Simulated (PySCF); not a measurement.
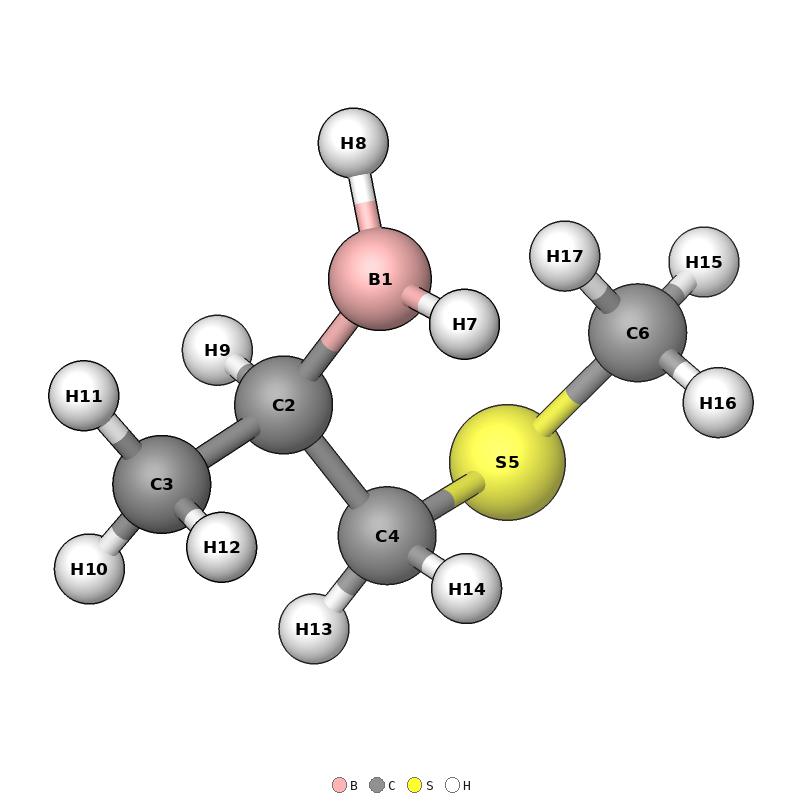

The geometry was computed by an optimisation with GFN2-xTB. No frequency run is at hand to confirm it as a minimum. Method: B3LYP/pcJ-1 indirect spin-spin coupling, non-relativistic, gas phase (PySCF 2.14.0). Isotopes: 11B, 13C, 1H, 33S.

Give the spin–spin coupling constants of these pairs, with the number of bonds between them: B1/H7, B1/C2, B1/C3, B1/C4, B1/H11, B1/H13, B1/H12, B1/H14.

```tsv
pair	bonds apart	J (Hz)
B1, H7	1	133.5
B1, C2	1	51.7
B1, C3	2	1.0
B1, C4	2	−1.7
B1, H11	3	2.0
B1, H13	3	8.0
B1, H12	3	2.6
B1, H14	3	3.7
```

The geometry is semi-empirical. Around B such bond lengths and angles can be off by a tenth of an ångström or more and by several degrees, and values that hang on the shape move with them.

The B3LYP/pcJ-1 indirect spin-spin coupling run behind this (17 atoms in its input) needed 1.9 min (wall time) on one thread of AMD EPYC, with a peak memory of 1.1 GiB. The host was shared, so the time is rough.
